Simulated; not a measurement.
# HfSi (model cell, started as rocksalt type): phonons and vibrational spectra

Wanted: phonon frequencies of HfSi (model cell, started as rocksalt type) and what follows from them.

Method: DFT PBE, scalar-relativistic, plane waves, PAW.

The structure was built from a prototype and need not be the compound's stable phase.

**1. The starting structure**

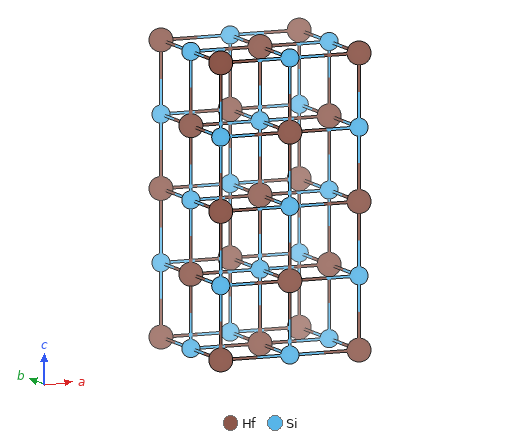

The cell as given, slightly off an axis (hafnium brown, silicon blue). 1×1×2 cells are drawn. This picture shows the conventional cell, with its axes. Some periodic images of atoms are drawn too.

Structure file:

```cif
data_structure
_symmetry_space_group_name_H-M 'P 1'
_symmetry_Int_Tables_number 1
_cell_length_a 3.7618
_cell_length_b 3.7618
_cell_length_c 3.7618
_cell_angle_alpha 60.000
_cell_angle_beta 60.000
_cell_angle_gamma 60.000
_cell_volume 37.64
loop_
_atom_site_label
_atom_site_type_symbol
_atom_site_fract_x
_atom_site_fract_y
_atom_site_fract_z
_atom_site_occupancy
Hf1 Hf 0.00000 0.00000 0.00000 1
Si2 Si 0.50000 0.50000 0.50000 1
```

**2. Relaxation**

Harmonic phonons are second derivatives at a point where the forces vanish, and they are wanted at zero stress, so atoms and cell are relaxed first.

input.yaml reads:

```yaml
crystal:
  lattice:
    - [0.0, 2.66, 2.66]
    - [2.66, 0.0, 2.66]
    - [2.66, 2.66, 0.0]
  atoms:
    - { symbol: Hf, position: [0.0, 0.0, 0.0] }
    - { symbol: Si, position: [0.5, 0.5, 0.5] }
kpoints:
  mp_grid: { grid: [12, 12, 12] }
hamiltonian:
  xc: pbe
scf:
  occupations: { method: gaussian, width: 0.1 }
output:
  forces: true
  stress: true
  eigenvalues: true
relax:
  adjacent_minimum: "off"
  f_tol: 0.005
  max_steps: 80
  cell: { stress_tol: 0.05 }
```

The run is started by

```console
> dft run input.yaml --threads 4 --pin off --max-ram 7168MiB --backend cpu --events-out ev --progress --plain --runs-dir out
```

Numbers of over 12 decimals in the logs are rounded to 6 here.

What it wrote:

```text
Engine: dft, aarch64-unknown-linux-gnu
Pseudopotentials: kind: paw
Pseudopotential: Hf, paw, valence charge 26, recommended cutoff 420 eV (normal), Hf.paw
Pseudopotential: Si, paw, valence charge 4, recommended cutoff 420 eV (normal), Si.paw
Functional definition: PBE
  parameter kappa = 0.804
  parameter beta = 0.066725
  exchange = pbe_x(kappa = kappa, mu = beta*pi^2/3)
  correlation = pbe_c(beta = beta)
Crystal: 2 atoms, lattice volume = 37.642 Å³
Basis set: ecut = 420 eV, 725 PW (Γ), exchange–correlation on 54×54×54 points (8 copies of the dense FFT grid, shifted against one another)
Bands: 19, of which v1, the nominal top of the filled ones, is band 15 counted from 1 (14 counted from 0)
Symmetry: 48 space group operations
Space group: Fm-3m (ITA 225), of the structure as read, at distance tolerance 3.4e-5 Å
k-points: 72 of 1728
Non-local potential: Hf, projectors of the file, l = 0: 3, l = 1: 2, l = 2: 2, l = 3: 3
Non-local potential: Si, projectors of the file, l = 0: 2, l = 1: 2, l = 2: 2
PAW form: soft (Blöchl's): semilocal exchange-correlation on the pseudo side does not see the compensation charge
PAW one-centre angular grid: Hf, 590 points (default); XC on 64 Gauss nodes
PAW one-centre angular grid: Si, 110 points (default); XC on 64 Gauss nodes
Initial density: superposition of atomic densities (neutral atoms: chi_scale 0, normalization atom), corrected by the library's trained network
Initial wavefunctions: pseudopotential atomic-orbital guess
Functional: x = pbe(κ = 0.804, μ = 0.219515), c = pbe(β = 0.066725)
SCF iter   1: F=—  HF=-16358.289999 eV  |F-HF|=—  |Δ(HF+E_count)|=         —  Δρ=3.39e-3  dr2=6.25e-3  ethr=1.77e-3  ⟨swp⟩=4.9  Hψ=5861  notcnv=0
preconditioner: auto → Kerker (q_TF=auto, 2.627 Å⁻¹)  [metal: Δε(μ)=0.076 eV  Ē_g=16.625 eV  σ=0.100 eV  W_gap=0.40  n_scr=14 (ndim 8)  ℏωp=32.0 eV  f_vac=0.000  D(μ)=0.60/eV (n_scr^D=0)]
SCF iter   2: F=—  HF=-16358.289230 eV  |F-HF|=—  |Δ(HF+E_count)|=   7.70e-4  Δρ=1.86e-3  dr2=1.69e-3  ethr=2.08e-5  ⟨swp⟩=1.8  Hψ=2075  notcnv=0
SCF iter   3: F=—  HF=-16358.288964 eV  |F-HF|=—  |Δ(HF+E_count)|=   2.65e-4  Δρ=5.59e-4  dr2=1.25e-4  ethr=5.65e-6  ⟨swp⟩=2.0  Hψ=2149  notcnv=0
SCF iter   4: F=—  HF=-16358.288774 eV  |F-HF|=—  |Δ(HF+E_count)|=   1.91e-4  Δρ=2.19e-4  dr2=1.47e-5  ethr=4.16e-7  ⟨swp⟩=2.0  Hψ=2464  notcnv=0
SCF iter   5: F=—  HF=-16358.288779 eV  |F-HF|=—  |Δ(HF+E_count)|=   5.39e-6  Δρ=6.38e-5  dr2=1.77e-6  ethr=4.91e-8  ⟨swp⟩=2.0  Hψ=2447  notcnv=0
SCF iter   6: F=—  HF=-16358.288779 eV  |F-HF|=—  |Δ(HF+E_count)|=   5.30e-7  Δρ=1.56e-5  dr2=1.06e-7  ethr=5.91e-9  ⟨swp⟩=2.0  Hψ=2449  notcnv=0
SCF iter   7: F=-16358.288779 eV  HF=-16358.288779 eV  |F-HF|=7.81e-9  |Δ(HF+E_count)|=   1.94e-8  Δρ=5.18e-6  dr2=1.39e-8  ethr=3.33e-10  ⟨swp⟩=4.1  Hψ=4895  notcnv=0
SCF 1 converged in 7 iterations: F = -16358.288779 eV  dr2 = 1.39e-8
  greatest PAW one-centre occupation: 0.998 electrons in one spin orbital (limit 2), on the Hf atom at site 0 (counted from 0), in its partial waves of l = 3
relax step   1: F+E_penalty+E_count = -16358.28877871 eV  Δ(F+E_penalty+E_count) = +0.000e0 eV  max|allowed force component| = 9.466e-30 eV/Å  Δτ_max = 0.0000 Å  P = +2.424 GPa  Ω = 37.642 Å³  (7 SCF iters, dr2 threshold 1.00e-7 eV, accepted)
Crystal: 2 atoms, lattice volume = 38.958 Å³
Basis set: ecut = 420 eV, 749 PW (Γ), exchange–correlation on 54×54×54 points (8 copies of the dense FFT grid, shifted against one another)
Initial density: handed on by an earlier stage of this run
Initial wavefunctions: those handed on with the density
iter 1 solved again at ethr=1.18e-6 eV; its pass at ethr=3.10e-3 eV (dr2=3.53e-4 eV) is discarded
SCF iter   1: F=—  HF=-16358.291463 eV  |F-HF|=—  |Δ(HF+E_count)|=         —  Δρ=1.28e-3  dr2=3.59e-4  ethr=1.18e-6  ⟨swp⟩=2.3  Hψ=8408  notcnv=0
preconditioner: auto → none  [insulator: Δε(μ)=0.114 eV  Ē_g=16.633 eV  σ=0.100 eV  W_gap=0.50  n_scr=14 (ndim 8)  ℏωp=31.5 eV  f_vac=0.000  D(μ)=0.62/eV (n_scr^D=0)  ε∞_Penn≈4.6]
SCF iter   2: F=—  HF=-16358.291299 eV  |F-HF|=—  |Δ(HF+E_count)|=   1.64e-4  Δρ=4.56e-4  dr2=4.62e-5  ethr=1.18e-6  ⟨swp⟩=2.0  Hψ=2424  notcnv=0
SCF iter   3: F=—  HF=-16358.291282 eV  |F-HF|=—  |Δ(HF+E_count)|=   1.71e-5  Δρ=1.08e-4  dr2=2.17e-6  ethr=1.54e-7  ⟨swp⟩=2.0  Hψ=2444  notcnv=0
SCF iter   4: F=—  HF=-16358.291281 eV  |F-HF|=—  |Δ(HF+E_count)|=   4.30e-7  Δρ=5.52e-5  dr2=7.68e-7  ethr=6.67e-10  ⟨swp⟩=6.6  Hψ=7248  notcnv=0
SCF iter   5: F=—  HF=-16358.291281 eV  |F-HF|=—  |Δ(HF+E_count)|=   2.99e-7  Δρ=2.27e-5  dr2=3.71e-7  ethr=2.56e-9  ⟨swp⟩=2.0  Hψ=2386  notcnv=0
SCF iter   6: F=-16358.291281 eV  HF=-16358.291281 eV  |F-HF|=8.19e-11  |Δ(HF+E_count)|=   2.20e-7  Δρ=8.89e-7  dr2=1.65e-10  ethr=6.67e-10  ⟨swp⟩=5.5  Hψ=5877  notcnv=0
SCF 2 converged in 6 iterations: F = -16358.291281 eV  dr2 = 1.65e-10
relax step   2: F+E_penalty+E_count = -16358.29128125 eV  Δ(F+E_penalty+E_count) = -2.503e-3 eV  max|allowed force component| = 2.104e-30 eV/Å  Δτ_max = 0.0000 Å  P = -1.636 GPa  Ω = 38.958 Å³  energy of the carried Pulay correction = -2.877e-4 eV  (6 SCF iters, dr2 threshold 2.00e-7 eV, accepted)
Crystal: 2 atoms, lattice volume = 38.417 Å³
iter 1 solved again at ethr=1.89e-7 eV; its pass at ethr=3.10e-3 eV (dr2=5.66e-5 eV) is discarded
SCF iter   1: F=—  HF=-16358.294294 eV  |F-HF|=—  |Δ(HF+E_count)|=         —  Δρ=5.16e-4  dr2=5.59e-5  ethr=1.89e-7  ⟨swp⟩=3.4  Hψ=8145  notcnv=0
preconditioner: auto → Kerker (q_TF=auto, 2.618 Å⁻¹)  [metal: Δε(μ)=0.070 eV  Ē_g=16.630 eV  σ=0.100 eV  W_gap=0.36  n_scr=14 (ndim 8)  ℏωp=31.7 eV  f_vac=0.000  D(μ)=0.62/eV (n_scr^D=0)]
SCF iter   2: F=—  HF=-16358.294275 eV  |F-HF|=—  |Δ(HF+E_count)|=   1.90e-5  Δρ=2.67e-4  dr2=2.35e-5  ethr=1.86e-7  ⟨swp⟩=2.8  Hψ=2219  notcnv=0
SCF iter   3: F=—  HF=-16358.294270 eV  |F-HF|=—  |Δ(HF+E_count)|=   4.93e-6  Δρ=8.76e-5  dr2=2.61e-6  ethr=7.85e-8  ⟨swp⟩=2.0  Hψ=2440  notcnv=0
SCF iter   4: F=—  HF=-16358.294268 eV  |F-HF|=—  |Δ(HF+E_count)|=   2.36e-6  Δρ=4.98e-5  dr2=8.89e-7  ethr=8.71e-9  ⟨swp⟩=2.0  Hψ=2213  notcnv=0
SCF iter   5: F=-16358.294268 eV  HF=-16358.294268 eV  |F-HF|=2.26e-8  |Δ(HF+E_count)|=   2.24e-7  Δρ=1.14e-5  dr2=6.86e-8  ethr=6.67e-10  ⟨swp⟩=2.8  Hψ=5537  notcnv=0
SCF 3 converged in 5 iterations: F = -16358.294268 eV  dr2 = 6.86e-8
relax step   3: F+E_penalty+E_count = -16358.29426782 eV  Δ(F+E_penalty+E_count) = -2.987e-3 eV  max|allowed force component| = 2.498e-30 eV/Å  Δτ_max = 0.0000 Å  P = -0.045 GPa  Ω = 38.417 Å³  energy of the carried Pulay correction = -1.706e-4 eV  (5 SCF iters, dr2 threshold 2.00e-7 eV, accepted)
Initial wavefunctions: pseudopotential atomic-orbital guess (no wavefunctions were taken with the density)
iter 1 solved again at ethr=5.91e-9 eV; its pass at ethr=3.10e-3 eV (dr2=1.77e-6 eV) is discarded
SCF iter   1: F=—  HF=-16358.294437 eV  |F-HF|=—  |Δ(HF+E_count)|=         —  Δρ=2.53e-5  dr2=9.75e-8  ethr=5.91e-9  ⟨swp⟩=3.6  Hψ=10216  notcnv=0
preconditioner: auto → Kerker (q_TF=auto, 2.618 Å⁻¹)  [metal: Δε(μ)=0.068 eV  Ē_g=16.636 eV  σ=0.100 eV  W_gap=0.35  n_scr=14 (ndim 8)  ℏωp=31.7 eV  f_vac=0.000  D(μ)=0.62/eV (n_scr^D=0)]
SCF iter   2: F=—  HF=-16358.294440 eV  |F-HF|=—  |Δ(HF+E_count)|=   3.16e-6  Δρ=1.49e-5  dr2=5.31e-8  ethr=3.25e-10  ⟨swp⟩=2.4  Hψ=2572  notcnv=0
SCF iter   3: F=—  HF=-16358.294440 eV  |F-HF|=—  |Δ(HF+E_count)|=   6.62e-9  Δρ=9.85e-6  dr2=2.63e-8  ethr=1.77e-10  ⟨swp⟩=2.2  Hψ=2144  notcnv=0
SCF iter   4: F=—  HF=-16358.294440 eV  |F-HF|=—  |Δ(HF+E_count)|=   7.12e-9  Δρ=1.83e-6  dr2=1.52e-9  ethr=8.76e-11  ⟨swp⟩=2.1  Hψ=1736  notcnv=0
SCF iter   5: F=—  HF=-16358.294440 eV  |F-HF|=—  |Δ(HF+E_count)|=  5.46e-11  Δρ=3.47e-7  dr2=4.96e-11  ethr=5.07e-12  ⟨swp⟩=2.0  Hψ=1769  notcnv=0
SCF iter   6: F=-16358.294440 eV  HF=-16358.294440 eV  |F-HF|=0.00e0  |Δ(HF+E_count)|=  7.28e-12  Δρ=7.08e-8  dr2=2.11e-12  ethr=1.00e-12  ⟨swp⟩=5.2  Hψ=5986  notcnv=0
SCF 4 converged in 6 iterations: F = -16358.294440 eV  dr2 = 2.11e-12
relax step   4: F+E_penalty+E_count = -16358.29443982 eV  Δ(F+E_penalty+E_count) = -1.720e-4 eV  max|allowed force component| = 1.832e-30 eV/Å  Δτ_max = 0.0000 Å  P = -0.042 GPa  Ω = 38.417 Å³  stress off target by 4.20e-2 GPa  SCF on the basis re-selected at this cell (its energy is not comparable with the rows above)  (6 SCF iters)
basis re-selected at this cell: Δ(F+E_penalty+E_count) = -1.720e-4 eV, ΔP = +0.003 GPa vs the last step (what re-selecting the basis moved, of the pressure what is left beyond the Pulay correction that the steps carried, after the strain that the cell walked since its last selection, with what the two solves' SCF thresholds leave and, on support functions, any second-order correction that the steps lacked; it is no m [...]
SCF converged after 6 iterations
Free energy (F): -16358.294440 eV
Harris-Foulkes:  -16358.294440 eV  (|F-HF|=0.00e0)
Internal energy: -16358.291356 eV  (E = F + TS)
E sigma→0 (E₀):  -16358.292898 eV
Entropy (-TS):   -0.003084 eV (-1.542 meV/atom)
Fermi energy:    15.013939 eV
--- Per-component energies (eV) ---
  E_band       = -56.027192
  E_kinetic    = 463.029916
  E_local      = -6067.699667  (includes V_loc(G=0)·N_el)
  E_nonlocal   = -1217.904116
  E_hartree    = 2828.360146
  E_xc         = -355.305369
  E_vxc        = -313.146896  (∫ρ·V_xc dr)
  E_paw        = -7439.351406  (= ΣΔE_a)
  E_vpaw       = 1422.973376  (= ΣTr[D̂ρ^β])
  E_aug_tail   = 0.000005  (compensation charges beyond the density's cutoff)
  E_ewald      = -4569.420866
  E_smearing   = -0.003084  (= −TS)
  E_closure    = 0.000000  (closes the sum)
  Σ components = -16358.294440   (vs F -16358.294440, Δ=0.00e0)
--- Forces (eV/Å), atoms counted from 1 ---
  atom   1  Hf     0.00000000    -0.00000000    -0.00000000
  atom   2  Si     0.00000000    -0.00000000    -0.00000000
  max |Σ_I F_I| component: 3.70e-30 eV/Å
--- Stress (GPa, compression-positive) ---
       -0.042027      -0.000000      -0.000000
       -0.000000      -0.042027      -0.000000
       -0.000000      -0.000000      -0.042027
  P = ⅓ Tr σ = -0.0420 GPa (-0.420 kbar)
--- Band table (eV; the first three rows and the last of 72) ---
  k-point 0: bands = [... 11 lower, 4.7275, 15.2034, 15.2034, 15.2034, 15.9293, 15.9293, 17.4224, 17.4224]
  k-point 1: bands = [... 11 lower, 4.8563, 14.8005, 15.1099, 15.1099, 15.6129, 15.6129, 17.3764, 18.1063]
  k-point 2: bands = [... 11 lower, 5.2347, 13.8251, 14.4595, 14.4595, 15.8289, 15.8289, 17.3084, 19.3434]
  k-point 71: bands = [... 11 lower, 7.8181, 12.1760, 12.1760, 12.3806, 17.3821, 17.6914, 17.6914, 19.0243]
--- Relaxed structure (3 steps of the walk, 3 accepted, 1 SCFs on fresh bases) ---
  F+E_penalty+E_count = -16358.29443982 eV   max|allowed force component| = 1.832e-30 eV/Å   (the final SCF, on the basis selected at the relaxed cell)
  cell:  # Å, volume = 38.4171 Å³
    - [0, 2.678129, 2.678129]
    - [2.678129, 0, 2.678129]
    - [2.678129, 2.678129, 0]
  atoms:
    - { symbol: Hf, position: [0, 0, 0] }
    - { symbol: Si, position: [0.500000, 0.500000, 0.500000] }
```

Elapsed: 4.1 s, on 4 threads of Arm Neoverse V1, shared host; peak memory 0.39 GiB; 15 s of CPU time.

Relaxation path:

| step | energy less that of the first step (eV) | largest force component (eV/Å) | pressure (GPa) | volume (Å³) |
| --- | --- | --- | --- | --- |
| 1 | 0.0000 | 0.0000 | 2.42 | 37.64 |
| 2 | -0.0025 | 0.0000 | -1.64 | 38.96 |
| 3 | -0.0055 | 0.0000 | -0.04 | 38.42 |
| 4* | -0.0057 | 0.0000 | -0.04 | 38.42 |

Relaxation steps marked * repeat the geometry before them on a plane-wave basis chosen anew for their cell, so energy and pressure can jump there.

Forces are held to the 48 operations that the run works with; a distortion that breaks them can't arise in this run.

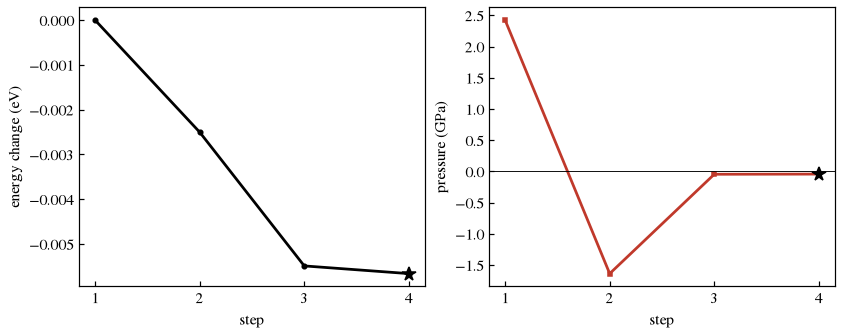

Energy and pressure along the relaxation. Stars mark steps on a basis chosen anew.

| conventional cell, symmetrised | before | after | change |
| --- | --- | --- | --- |
| a (Å) | 5.320 | 5.356 | +0.7 % |
| b (Å) | 5.320 | 5.356 | +0.7 % |
| c (Å) | 5.320 | 5.356 | +0.7 % |
| volume (Å³/atom) | 18.82 | 19.21 | +2.1 % |

The relaxed structure:

```
Hf Si
1.0
     0.00000    2.67813    2.67813
     2.67813    0.00000    2.67813
     2.67813    2.67813    0.00000
Hf Si
1 1
Direct
  0.00000 0.00000 0.00000
  0.50000 0.50000 0.50000
```

Numbers from this step:

- pressure: -0.04203 GPa
- volume per atom: 19.21 Å³
- gap on the k-mesh: 0 eV

In this step the volume went from 18.82 to 19.21 Å³/atom.

**3. Relaxing to small forces for the phonons**

Phonons need a cell at rest on their own settings, so the relaxation is repeated with tight tolerances on forces and stress on the k mesh and occupations of the first response run.

input.yaml, the sections that differ from step 2:

```yaml
crystal:
  lattice:
    - [0.0, 2.6781291226, 2.6781291226]
    - [2.6781291226, 0.0, 2.6781291226]
    - [2.6781291226, 2.6781291226, 0.0]
  atoms:
    - { symbol: Hf, position: [0.0, 0.0, 0.0] }
    - { symbol: Si, position: [0.5, 0.5, 0.5] }
scf:
  occupations: { method: methfessel_paxton, width: 0.15 }
relax:
  adjacent_minimum: "off"
  f_tol: 0.001
  max_steps: 60
  cell: { stress_tol: 0.01 }
# kpoints, hamiltonian, output: as in step 2
```

What it wrote:

```text
[...]
Crystal: 2 atoms, lattice volume = 38.417 Å³
Basis set: ecut = 420 eV, 749 PW (Γ), exchange–correlation on 54×54×54 points (8 copies of the dense FFT grid, shifted against one another)
Bands: 19, of which v1, the nominal top of the filled ones, is band 15 counted from 1 (14 counted from 0)
Symmetry: 48 space group operations
[...]
k-points: 72 of 1728
[...]
k-point 71: bands = [... 11 lower, 7.8240, 12.1817, 12.1817, 12.3867, 17.3898, 17.6988, 17.6988, 19.0323]
--- Relaxed structure (3 steps of the walk, 3 accepted, 1 SCFs on fresh bases) ---
[...]
cell:  # Å, volume = 38.4030 Å³
    - [0, 2.677801, 2.677801]
    - [2.677801, 0, 2.677801]
    - [2.677801, 2.677801, 0]
  atoms:
    - { symbol: Hf, position: [0, 0, 0] }
    - { symbol: Si, position: [0.5, 0.5, 0.5] }
[key lines of the parts left out:]
SCF converged after 6 iterations
Free energy (F): -16358.292825 eV
Fermi energy:    15.020493 eV
P = ⅓ Tr σ = -0.0001 GPa (-0.001 kbar)
```

The job ended after 3.8 s (4 threads; peak memory 0.38 GiB; 14 s of CPU time).

Little changed from the start: no atom moved by 0.005 Å and no cell edge by 0.1 %.

Numbers from this step:

| Property | Result |
| --- | --- |
| pressure | -1.01e-4 GPa |
| volume per atom | 19.20 Å³ |

The forces vanish by symmetry and the pressure is 0.000 GPa, within the tolerances set. The cell now holds 19.20 Å³/atom.

(Part 1 of 2 ends here.)

[Logs are printed without paths, hosts, clocks, repeated set-up lines and the standing remarks that a program may print on its own settings, such as how far it seeks lower states.]

[Hosts, paths, dates, database ids (printed as entryN), source tags and the programs' standing remarks are cut or masked in the printed files.]
